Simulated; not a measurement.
## Electronic structure of AlCl2H2N in real space

Input file:

```
crystal:
  periodic: [false, false, false]
  atoms:
    - { symbol: Al, position_ang: [-0.025975, 1.109037, 0.491917] }
    - { symbol: Cl, position_ang: [1.49999, -1.653332, -1.077659] }
    - { symbol: "N", position_ang: [-1.212945, -0.019787, 0.265163] }
    - { symbol: H, position_ang: [0.231632, -1.515792, -0.739239] }
    - { symbol: Cl, position_ang: [1.586417, 2.390333, 0.357765] }
    - { symbol: H, position_ang: [-2.079119, -0.310459, 0.701952] }
basis:
  gaussian: { orbitals: def2-SVP }
hamiltonian:
  xc: pbe0
  dispersion: d4
relax:
  f_tol: 0.03
  max_steps: 50
output:
  orbitals: {}
```

Launched as:

```sh
dft run input.yaml --threads 2 --pin off --max-ram 3072MiB --backend cpu --events-out ev --progress --plain --runs-dir out
```

The fields are those of the relaxed geometry.

Level of theory: RKS PBE0-D4/def2-SVP.

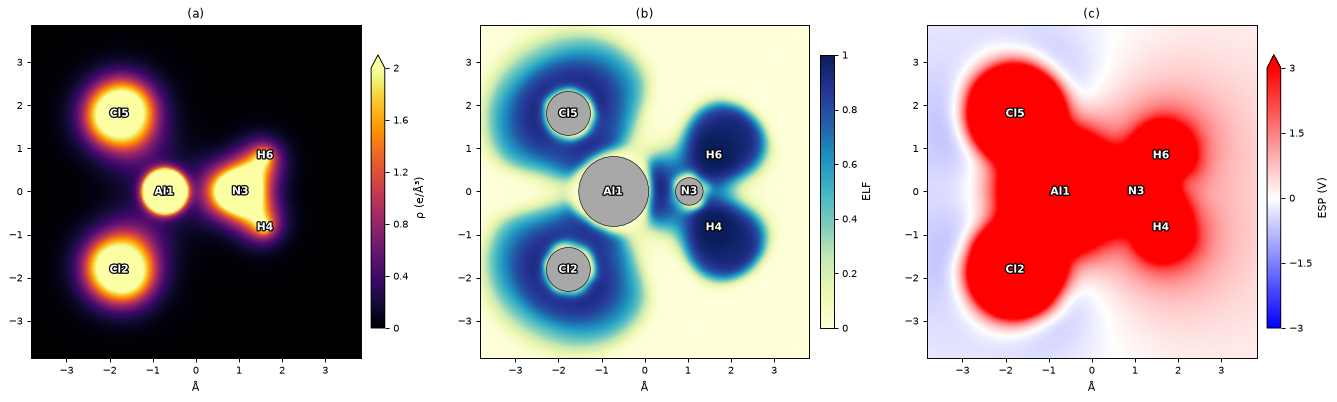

Figure 1. (a) electron density; (b) ELF; (c) molecular electrostatic potential on the molecular plane. Grey discs cover the atomic cores in the ELF map.

What does the map show?

Answer.
- The plane passes through Al, Cl, N and H nuclei.
- Al–N (1.75 Å): ρ at the midpoint is about 0.86 e/Å³; the ELF peaks at about 0.90 in the valence shell of N, 0.6 Å from its nucleus, and is about 0.50 at the midpoint.
- Al–Cl (2.09 Å): the density is about 0.71 e/Å³ at the midpoint; the ELF peaks at about 0.85 in the valence shell of Cl, 0.9 Å from its nucleus, and is about 0.80 at the midpoint.
- N–H (1.01 Å): ρ at the midpoint is about 2.7 e/Å³; the ELF climbs to about 1 towards the hydrogen, as it does in any bond to H: a covalent bond by its length.
- The ELF also peaks beside Cl2 and Cl5, away from the bonds: lone-pair regions.
- In this plane, outside the dense part of the molecule, the potential is most negative (−0.7 V) near Cl2 and Cl5.

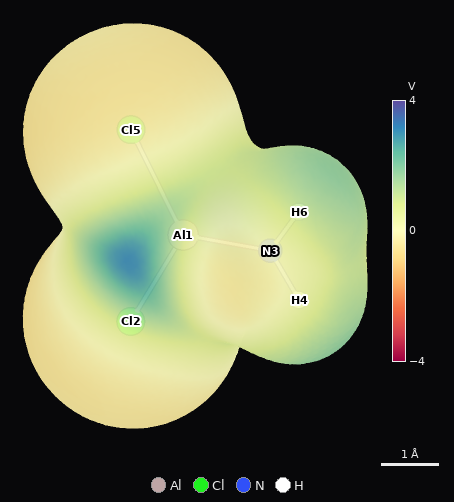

Figure 2. The molecular electrostatic potential painted on the density surface at 0.002 e/bohr³, seen at a tilt; red is negative and blue positive.

Where is the surface potential most negative and most positive?

Answer. The most negative region (about −0.7 V, or −16 kcal/mol for a unit charge) lies over Cl2 and Cl5, the most positive (about +3.1 V, or +71 kcal/mol for a unit charge) over Al1.

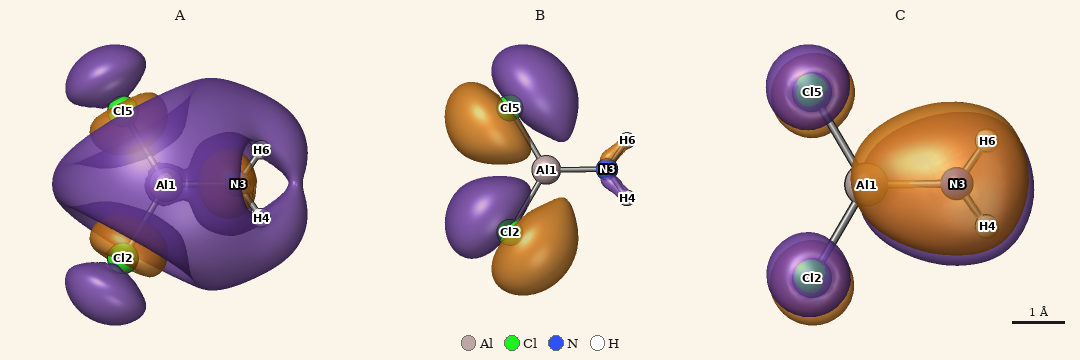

Figure 3. Three frontier orbitals at ±0.05 Å⁻³ᐟ² (orange and purple are the two phases), in no order.

Order the three orbitals by energy and name them.

Answer. B is the HOMO−1 (−8.98 eV). Its weight (Hirshfeld) is mainly on Cl2 (about 45 %) and Cl5 (about 45 %); it is symmetric in the molecular plane (an in-plane orbital: σ, lone-pair or in-plane π type); largely a combination of lone pairs on Cl2 and Cl5. C is the HOMO (−7.82 eV). It lies mainly on N3 (about 70 %); it changes sign across the molecular plane (π type). A is the LUMO (−0.39 eV). It lies mainly on Al1 (about 55 %), Cl2 (about 15 %), Cl5 (about 15 %) and N3 (about 10 %); it is symmetric in the molecular plane (an in-plane orbital: σ, lone-pair or in-plane π type).

What is the HOMO–LUMO gap?

Answer. 7.43 eV between the orbital energies.

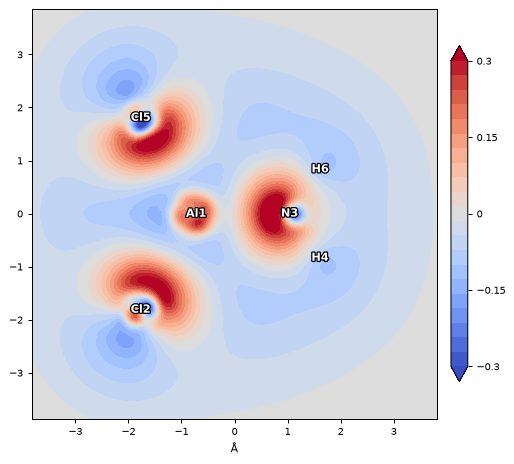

Figure 4. The LUMO on the molecular plane (values in Å⁻³ᐟ²; the overall sign is arbitrary).

What is the character of this orbital?

Answer. Its weight (Hirshfeld) is mainly on Al1 (about 55 %), Cl2 (about 15 %), Cl5 (about 15 %) and N3 (about 10 %); it is symmetric in the molecular plane (an in-plane orbital: σ, lone-pair or in-plane π type). Its energy is −0.39 eV.

The PBE0-D4/def2-SVP relaxation behind this (6 atoms in its input) needed 20 s on 2 threads of Arm Neoverse V2, with a peak memory of 0.17 GiB. The host was shared with other jobs. The program was a development build.
